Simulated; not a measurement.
# Cd5HgTe6 (zincblende [001] superlattice): band gap by G0W0 on LDA

How far does one-shot GW move the LDA gap of Cd5HgTe6 (zincblende [001] superlattice)?

Calculated with an electronic-structure code; LDA, then G0W0 on it, plane waves, PAW.

### Step 1. The structure

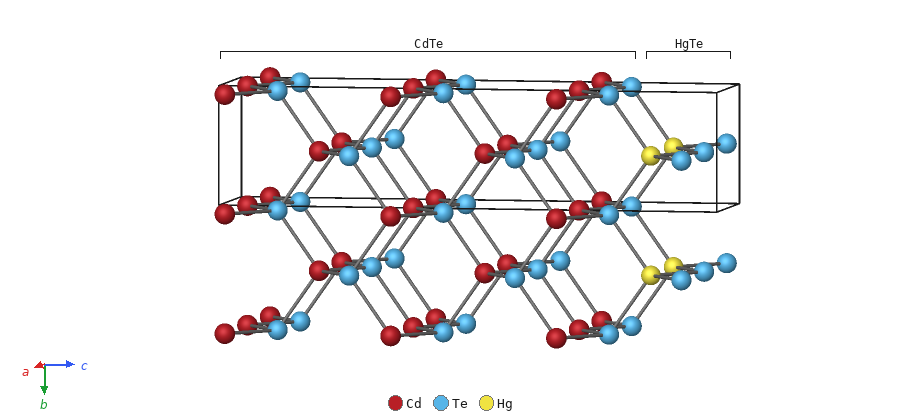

The cell as given, from the side, with the c axis across the page (cadmium red, tellurium blue, mercury yellow). 2×2×1 cells are drawn. Some periodic images of atoms are drawn too.

The cell holds 12 atoms: 5 Cd, 6 Te and 1 Hg. Cell: a = 4.539 Å, b = 4.539 Å, c = 19.205 Å, α = 90.0°, β = 90.0°, γ = 90.0°. It derives from CdTe. Regions: CdTe, 10 atoms (5 Cd and 5 Te); HgTe, 2 atoms (1 Hg and 1 Te). The structure's axis is c.

The structure was relaxed with LDA. The runs that relaxed it are not among those shown. Spin-orbit coupling is left out unless a step names it.

The logs state that the PAW files were generated under PBE.

### Step 2. The LDA band structure

Levels along a band path and on the mesh show where this functional puts the band edges.

This step: DFT, LDA, plane waves, PAW; PAW set soft_1.

Contents of input.yaml:

```yaml
crystal:
  lattice:
    - [4.5391567049, 0.0, 0.0]
    - [0.0, 4.539180888, 0.0]
    - [0.0, 0.0, 19.2049297626]
  atoms:
    - { symbol: Cd, position: [0.0, 0.0, 0.0418428906] }
    - { symbol: Te, position: [0.5, 0.0, 0.1251124843] }
    - { symbol: Cd, position: [0.5, 0.5, 0.2083540963] }
    - { symbol: Te, position: [0.0, 0.5, 0.2915825446] }
    - { symbol: Cd, position: [0.0, 0.0, 0.3748034052] }
    - { symbol: Te, position: [0.5, 0.0, 0.4580235604] }
    - { symbol: Cd, position: [0.5, 0.5, 0.541246708] }
    - { symbol: Te, position: [0.0, 0.5, 0.6244810746] }
    - { symbol: Cd, position: [0.0, 0.0, 0.7077387747] }
    - { symbol: Te, position: [0.5, 0.0, 0.7907620332] }
    - { symbol: Hg, position: [0.5, 0.5, 0.8747767848] }
    - { symbol: Te, position: [0.0, 0.5, 0.9588043292] }
kpoints:
  mp_grid: { grid: [6, 6, 2] }
  band_path:
    path:
      - [[0.0, 0.0, 0.0], [0.5, 0.0, 0.0], [0.5, 0.5, 0.0], [0.0, 0.5, 0.0], [0.0, 0.0, 0.0], [0.0, 0.0, 0.5], [0.5, 0.0, 0.5], [0.5, 0.5, 0.5], [0.0, 0.5, 0.5], [0.0, 0.0, 0.5]]
      - [[0.5, 0.0, 0.0], [0.5, 0.0, 0.5]]
      - [[0.0, 0.5, 0.0], [0.0, 0.5, 0.5]]
      - [[0.5, 0.5, 0.0], [0.5, 0.5, 0.5]]
    npoints: 10
hamiltonian:
  xc: lda
  pseudopotentials: { kind: paw, paw: { folder: soft_1 }, xc_functional: pbe }
scf:
  occupations: { method: fermi_dirac, width: 0.02 }
  n_extra_bands: 8
output:
  eigenvalues: true
  write_density: true
  write_potential: true
  elf: true
  volumetric_format: npy
```

The run is started by

```console
$ dft run input.yaml --threads 3 --pin off --max-ram 92160MiB --backend cuda --events-out ev --progress --plain --runs-dir out --devices 1 --max-vram 13GiB
```

Numbers of over 12 decimals in the logs are rounded to 6 here.

What it wrote:

```text
scf.n_extra_bands = 8 over 108 filled bands (N_el = 216.0): the run solves 116 bands
GPUs: using 1 of 1 available (devices: 1).
Engine: dft, x86_64-unknown-linux-gnu
Pseudopotentials: kind: paw
Pseudopotential: Cd, paw, valence charge 20, recommended cutoff 420 eV (normal), soft_1/Cd.paw
Pseudopotential: Te, paw, valence charge 16, recommended cutoff 420 eV (normal), soft_1/Te.paw
Pseudopotential: Hg, paw, valence charge 20, recommended cutoff 420 eV (normal), soft_1/Hg.paw
Functional definition: SPW92
  exchange = slater_x
  correlation = pw_c
device memory: the entry about to start is reckoned to put 7.3 GiB on a device that reports 32.0 GiB free (of which the cap on the GPU budget leaves the run 13.0 GiB)
GPU FFT provider: cuFFT
GPU libraries: cuBLAS 13.8.2, cuFFT 12.4.0, cuSOLVER 12.3.4
Crystal: 12 atoms, lattice volume = 395.699 Å³
Basis set: ecut = 420 eV, 7729 PW (Γ)
Bands: 116, of which v1, the nominal top of the filled ones, is band 108 counted from 1 (107 counted from 0)
Symmetry: 4 space group operations
Space group: Pmm2 (ITA 25), of the structure as read, at distance tolerance 7.3e-5 Å
k-points: 32 of 72
Non-local potential: Cd, projectors of the file, l = 0: 3, l = 1: 2, l = 2: 2, l = 3: 1
Non-local potential: Te, projectors of the file, l = 0: 2, l = 1: 2, l = 2: 2, l = 3: 1
Non-local potential: Hg, projectors of the file, l = 0: 3, l = 1: 2, l = 2: 2, l = 3: 1
PAW form: soft (Blöchl's): semilocal exchange-correlation on the pseudo side does not see the compensation charge
PAW frozen core: Cd, regenerated for the run's functional, and the local potential with it (the file was generated under x = pbe(κ = 0.804, μ = 0.219515), c = pbe(β = 0.066725))
PAW frozen core: Te, regenerated for the run's functional, and the local potential with it (the file was generated under x = pbe(κ = 0.804, μ = 0.219515), c = pbe(β = 0.066725))
PAW frozen core: Hg, regenerated for the run's functional, and the local potential with it (the file was generated under x = pbe(κ = 0.804, μ = 0.219515), c = pbe(β = 0.066725))
PAW one-centre angular grid: Cd, 590 points (default); XC on 64 Gauss nodes
PAW one-centre angular grid: Te, 590 points (default); XC on 64 Gauss nodes
PAW one-centre angular grid: Hg, 590 points (default); XC on 64 Gauss nodes
Initial density: superposition of atomic densities (chi_scale 0.1, normalization cell, long waves 48 % of neutral atoms (reshape's long-wave potential 1.48 eV rms, cloud 2.82 Å wide))
Initial wavefunctions: pseudopotential atomic-orbital guess
GPU buffer pool allocated for 138240 grid points (all kernels)
GPU transforms: local potential and band sums: pruned to the plane-wave sphere, on 32×32×135
Functional: x = slater, c = lda
SCF iter   1: F=—  HF=-95083.192779 eV  |F-HF|=—  |Δ(HF+E_count)|=         —  Δρ=2.61e-2  dr2=1.16e1  ethr=3.10e-3  ⟨swp⟩=6.8  Hψ=14744  notcnv=0
preconditioner: auto → LDOS  [insulator: Δε(μ)=0.168 eV  Ē_g=9.331 eV  σ=0.020 eV  W_gap=0.87  n_scr=102 (ndim 8)  ℏωp=19.4 eV  f_vac=0.147  D(μ)=1.31/eV (n_scr^D=4)  ε∞_Penn≈5.3  β→1.0]
SCF iter   2: F=—  HF=-95083.881450 eV  |F-HF|=—  |Δ(HF+E_count)|=   6.89e-1  Δρ=2.53e-2  dr2=2.99e1  ethr=3.10e-3  ⟨swp⟩=4.5  Hψ=7818  notcnv=0  defer=96  recentre
SCF iter   3: F=—  HF=-95081.544622 eV  |F-HF|=—  |Δ(HF+E_count)|=    2.34e0  Δρ=9.62e-3  dr2=1.87e0  ethr=3.10e-3  ⟨swp⟩=3.0  Hψ=6473  notcnv=0  defer=69
SCF iter   4: F=—  HF=-95081.273762 eV  |F-HF|=—  |Δ(HF+E_count)|=   2.71e-1  Δρ=2.83e-3  dr2=1.12e-1  ethr=8.65e-4  ⟨swp⟩=2.7  Hψ=4848  notcnv=0  defer=84
SCF iter   5: F=—  HF=-95081.255967 eV  |F-HF|=—  |Δ(HF+E_count)|=   1.78e-2  Δρ=9.32e-4  dr2=9.31e-3  ethr=5.21e-5  ⟨swp⟩=3.0  Hψ=9625  notcnv=0  defer=84
SCF iter   6: F=—  HF=-95081.256420 eV  |F-HF|=—  |Δ(HF+E_count)|=   4.53e-4  Δρ=3.75e-4  dr2=1.16e-3  ethr=4.31e-6  ⟨swp⟩=2.1  Hψ=5850  notcnv=0  defer=84
SCF iter   7: F=—  HF=-95081.257110 eV  |F-HF|=—  |Δ(HF+E_count)|=   6.90e-4  Δρ=1.46e-4  dr2=2.38e-4  ethr=5.38e-7  ⟨swp⟩=2.0  Hψ=5809  notcnv=0  defer=84
SCF iter   8: F=—  HF=-95081.253686 eV  |F-HF|=—  |Δ(HF+E_count)|=   3.42e-3  Δρ=4.20e-5  dr2=1.09e-5  ethr=1.10e-7  ⟨swp⟩=2.1  Hψ=5987  notcnv=0  defer=84
SCF iter   9: F=—  HF=-95081.258287 eV  |F-HF|=—  |Δ(HF+E_count)|=   4.60e-3  Δρ=1.62e-5  dr2=2.14e-6  ethr=5.06e-9  ⟨swp⟩=2.0  Hψ=6361  notcnv=0  defer=84
SCF iter  10: F=-95081.258286 eV  HF=-95081.258286 eV  |F-HF|=5.24e-8  |Δ(HF+E_count)|=   3.03e-7  Δρ=4.43e-6  dr2=7.93e-8  ethr=4.63e-11  ⟨swp⟩=9.7  Hψ=17862  notcnv=0
SCF 1 converged in 10 iterations: F = -95081.258286 eV  dr2 = 7.93e-8
  greatest PAW one-centre occupation: 1.001 electrons in one spin orbital (limit 2), on the Cd atom at site 8 (counted from 0), in its partial waves of l = 0
device memory: the entry about to start is reckoned to put 6.7 GiB on a device that reports 40.9 GiB free (of which the cap on the GPU budget leaves the run 13.0 GiB)
NSCF: frozen V_eff on 124 k-points
SCF converged after 10 iterations
Free energy (F): -95081.258286 eV
Harris-Foulkes:  -95081.258286 eV  (|F-HF|=5.24e-8)
Internal energy: -95081.258282 eV  (E = F + TS)
E sigma→0 (E₀):  -95081.258284 eV
Entropy (-TS):   -0.000005 eV (-0.000 meV/atom)
Fermi energy:    7.972102 eV
--- Per-component energies (eV) ---
  E_band       = -4709.094293
  E_kinetic    = 3825.426597
  E_local      = -33881.355001  (includes V_loc(G=0)·N_el)
  E_nonlocal   = 1157.638870
  E_hartree    = 15845.887066
  E_xc         = -1719.139806
  E_vxc        = -1845.582621  (∫ρ·V_xc dr)
  E_paw        = -56602.835273  (= ΣΔE_a)
  E_vpaw       = -5656.997179  (= ΣTr[D̂ρ^β])
  E_aug_tail   = 0.002102  (compensation charges beyond the density's cutoff)
  E_ewald      = -23715.363681
  E_core_change = 8.480845  (= ΣΔE_core)
  E_smearing   = -0.000005  (= −TS)
  E_closure    = -0.000000  (closes the sum)
  Σ components = -95081.258286   (vs F -95081.258286, Δ=0.00e0)
--- Band table (eV; the first three rows and the last of 32) ---
  k-point 0: bands = [... 104 lower, 7.1521, 7.7890, 7.7979, 7.7979, 8.1265, 9.8513, 10.1110, 10.1681, ... 4 higher]
  k-point 1: bands = [... 104 lower, 7.5057, 7.5057, 7.6618, 7.6619, 8.9206, 9.1947, 10.0414, 10.1660, ... 4 higher]
  k-point 2: bands = [... 104 lower, 7.1826, 7.2245, 7.3875, 7.7084, 9.2343, 9.7380, 9.9370, 10.3047, ... 4 higher]
  k-point 31: bands = [... 104 lower, 5.6298, 5.6316, 5.6319, 5.6472, 10.1587, 10.4447, 10.4448, 10.5516, ... 4 higher]
```

It took 41 s on 1 × NVIDIA H100 80GB HBM3 (shared by 6 runs) with 3 threads of AMD EPYC 7R13 (Zen 3), shared host; peak memory 1.5 GiB.

In the SCF lines HF is the Harris–Foulkes energy and dr2 the Hartree energy of the density residual, in eV; the loop may stop once dr2 is under the threshold and the program's other checks hold. Hψ counts applications of the Hamiltonian.

This step gave:

```yaml
filled_bands: 108
gap: 0.3286 eV
valence_top_at: Γ
conduction_bottom_at: Γ
least_direct_gap: 0.3286 eV
```

Over mesh and path the gap is 0.329 eV, direct, at k = Γ.

Electronic bands along the path, in eV, zero at the top of the highest nominally filled band:

| point | band 105 | band 106 | band 107 | band 108 | band 109 | band 110 | band 111 | band 112 |
| --- | --- | --- | --- | --- | --- | --- | --- | --- |
| Γ | -0.65 | -0.01 | 0.00 | 0.00 | 0.33 | 2.05 | 2.31 | 2.37 |
| X | -0.94 | -0.94 | -0.91 | -0.71 | 1.49 | 1.97 | 1.98 | 2.01 |
| S | -2.09 | -2.07 | -2.07 | -2.05 | 2.20 | 2.35 | 2.35 | 2.55 |
| Y | -0.94 | -0.94 | -0.91 | -0.71 | 1.49 | 1.97 | 1.98 | 2.01 |
| Γ | -0.65 | -0.01 | 0.00 | 0.00 | 0.33 | 2.05 | 2.31 | 2.37 |
| Z | -0.29 | -0.29 | -0.14 | -0.14 | 1.12 | 1.40 | 2.24 | 2.37 |
| U | -0.91 | -0.89 | -0.85 | -0.71 | 1.26 | 1.60 | 2.36 | 2.65 |
| R | -2.17 | -2.17 | -2.17 | -2.15 | 2.36 | 2.65 | 2.65 | 2.75 |
| T | -0.91 | -0.89 | -0.85 | -0.71 | 1.26 | 1.60 | 2.36 | 2.65 |
| Z | -0.29 | -0.29 | -0.14 | -0.14 | 1.12 | 1.40 | 2.24 | 2.37 |
| jump to X | -0.94 | -0.94 | -0.91 | -0.71 | 1.49 | 1.97 | 1.98 | 2.01 |
| U | -0.91 | -0.89 | -0.85 | -0.71 | 1.26 | 1.60 | 2.36 | 2.65 |
| jump to Y | -0.94 | -0.94 | -0.91 | -0.71 | 1.49 | 1.97 | 1.98 | 2.01 |
| T | -0.91 | -0.89 | -0.85 | -0.71 | 1.26 | 1.60 | 2.36 | 2.65 |
| jump to S | -2.09 | -2.07 | -2.07 | -2.05 | 2.20 | 2.35 | 2.35 | 2.55 |
| R | -2.17 | -2.17 | -2.17 | -2.15 | 2.36 | 2.65 | 2.65 | 2.75 |

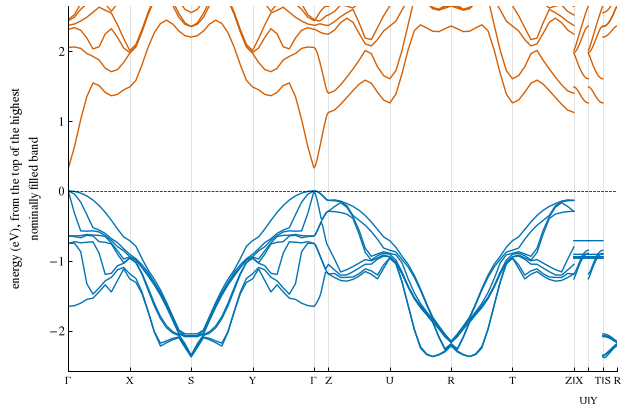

Electronic bands along the path; lines of filled and empty bands in two colours.

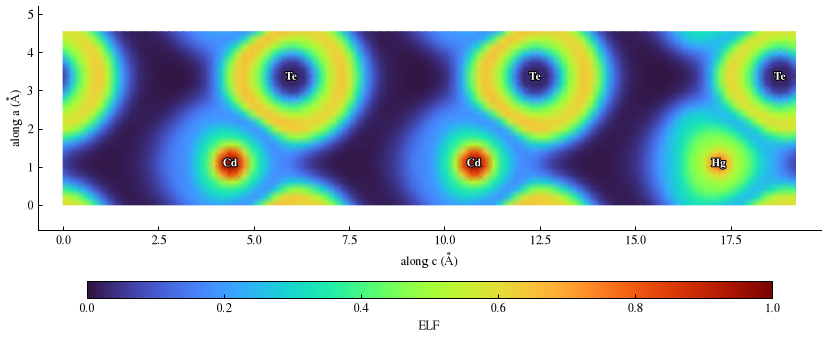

ELF in the ca plane at fractional y = 0.500, with atoms of Cd and Te and Hg within 0.2 Å of it. It is the smooth field of the valence electrons, not physical close to the nuclei. The map starts off the cell's origin, so that atoms lie inside it.

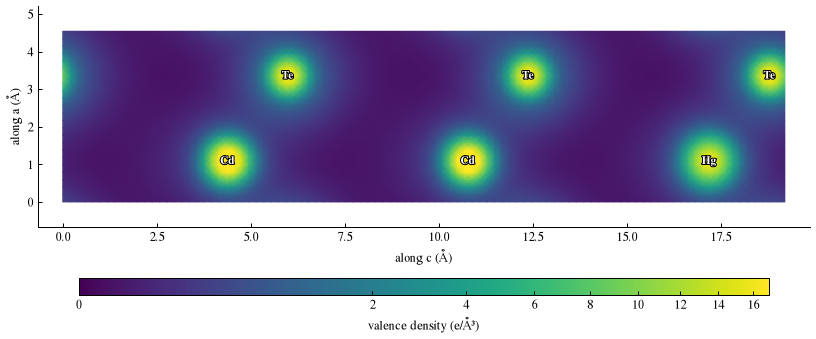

Valence density in the ca plane at fractional y = 0.500, with atoms of Cd and Te and Hg within 0.2 Å of it. It is the smooth field of the valence electrons, not physical close to the nuclei. The map starts off the cell's origin, so that atoms lie inside it. The colour scale is stretched toward low values.

[end of part 1 of 2]

[Paths, hosts, dates, memory and timing lines, banners, echoed tables and standing remarks are left out of the program output.]

[Logs are printed without paths, hosts, clocks, repeated set-up lines and the standing remarks that a program may print on its own settings, such as how far it seeks lower states.]

[Runs of the session that timed out or met a known fault of the program may be left out.]

[Cells called generated may have been cut or substituted from an entry of the Crystallography Open Database or the Materials Project.]

[Hosts, paths, dates, database ids (printed as entryN), source tags and the programs' standing remarks are cut or masked in the printed files.]

[Where an RPA ε∞ is given, it is that of the G0W0 mesh and is not shown converged in it. Names of k-points follow the symmetry that the program found, which can be lower than the space group named. Band edges on a path are those of the sampled points; other points can move an edge, and change direct to indirect where valleys lie close.]

[Hybrid gaps are those of their k-mesh and are not shown converged in it.]
